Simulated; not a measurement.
# The potential across three layers of 1T-MgCl₂

Three layers of 1T-MgCl₂ between vacuum on both sides (PBE-D3(BJ), 18 × 18 k-points in the plane). The curve is the electrostatic potential energy of an electron, averaged over planes parallel to the surface; zero is the valence edge.

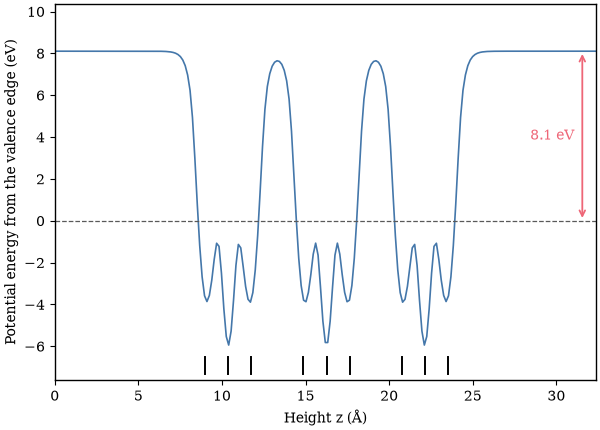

Away from the layers the potential is flat, and its height above the valence edge is the ionisation energy: 8.1 eV on both faces. The ticks at the foot mark the nine atomic layers, 14.5 Å from the first to the last. Near the atoms the curve depends on how their cores are smoothed; only its flat parts count here. PBE puts the valence edge too high as a rule, so measured ionisation energies tend to be larger.

Unless a measurement is named, the values are calculated.

Run time: 57 s on 4 threads of Intel Xeon at 2.50GHz (Skylake/Cascade Lake), shared host (SCF, bands and DOS, PBE-D3(BJ), MgCl2, 9 atoms, k-mesh 18×18×1, cutoff 420 eV).
